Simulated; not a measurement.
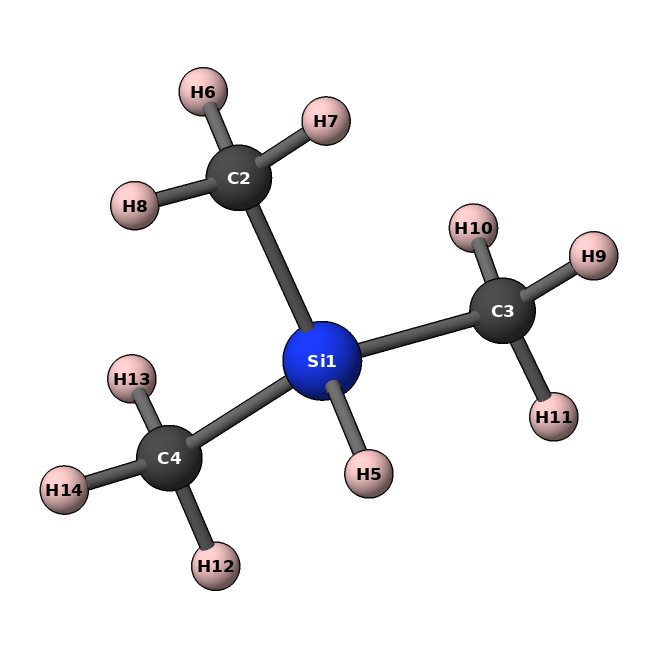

The questions are on Mulliken charges. The computed structure is the end point of a PBE0-D4/def2-TZVP optimisation. Properties computed with RKS PBE0-D4/def2-TZVP.

Give the Mulliken charges atom by atom.

```csv
atom,value (e)
Si1,0.32
C2,−0.49
C3,−0.49
C4,−0.49
H5,−0.05
H6,0.13
H7,0.14
H8,0.14
H9,0.14
H10,0.13
H11,0.14
H12,0.14
H13,0.13
H14,0.14
```

Mulliken values depend strongly on the basis set and can even reverse the polarity of a bond.

Cost: the PBE0-D4/def2-TZVP relaxation behind this (14 atoms in its input) took 16 s of wall time on one NVIDIA H100 GPU, with 4 threads of AMD EPYC 7R13. The host and GPU were shared with other jobs. The program was a development build.
